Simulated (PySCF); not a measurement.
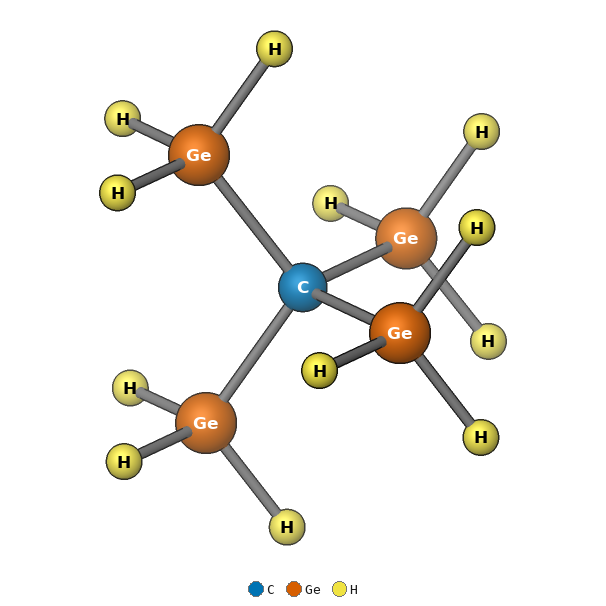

Distant atoms are faded towards the background colour. Computed geometry: PBE0-D3(BJ)/def2-SVP optimisation. No frequency run is at hand to confirm it as a minimum.

List the symmetry elements and name the point group.

Answer. It has 4 C3 axes, 3 C2 axes, 3 S4 axes and 6 mirror planes, so the point group is Td. The group has 24 operations. The geometry is achiral, and symmetry forbids a dipole moment.

Timing: the PBE0-D3(BJ)/def2-SVP geometry optimisation behind this (17 atoms in its input) needed 11 min (wall time) on one thread of Intel Xeon at 2.5 GHz, with a peak memory of 1.3 GiB. The host was shared, so the time is rough.
